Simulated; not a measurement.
# States layer by layer in 1T-PtSe₂ under 1T-ZnBr₂

The density of states of 1T-PtSe₂ under 1T-ZnBr₂, projected onto the atoms of each layer (PBE-D3(BJ), 18 × 18 k-points in the plane). Symbols along the top name the layers, the dashed line is the valence edge. The brightest or darkest 1 % of values share one colour.

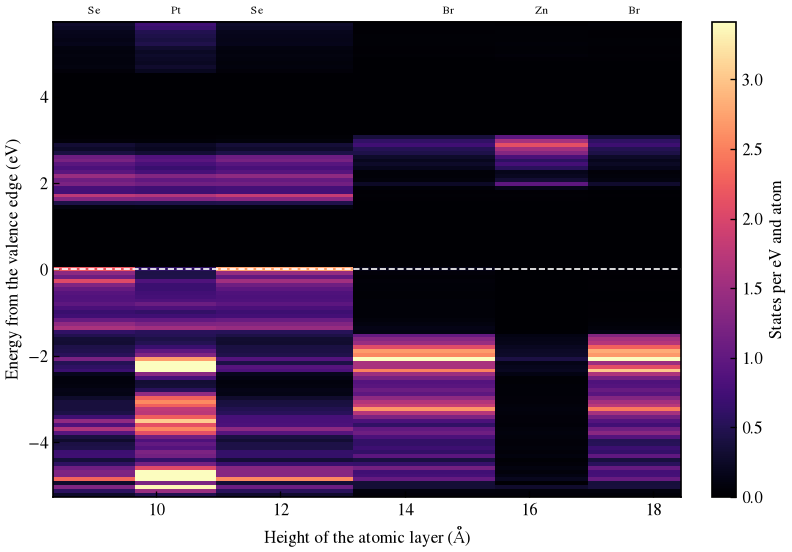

The lower sheet, 1T-PtSe₂, has hardly any states from 0.0 to 1.6 eV, the upper one, 1T-ZnBr₂, from −1.5 to 2.0 eV. The gap of 1T-PtSe₂ lies inside that of 1T-ZnBr₂, so electrons and holes both gather in 1T-PtSe₂: a straddling (type-I) alignment. Spin–orbit coupling is left out. Both sheets share one cell in the plane, so at least one of them is strained.

Values given without a source come from calculations.

Measured cost: 50 s on 4 threads of Intel Xeon at 2.50GHz (Skylake/Cascade Lake), shared host (SCF, bands and DOS, PBE-D3(BJ), ZnPtSe2Br2, 6 atoms, k-mesh 18×18×1, cutoff 420 eV).
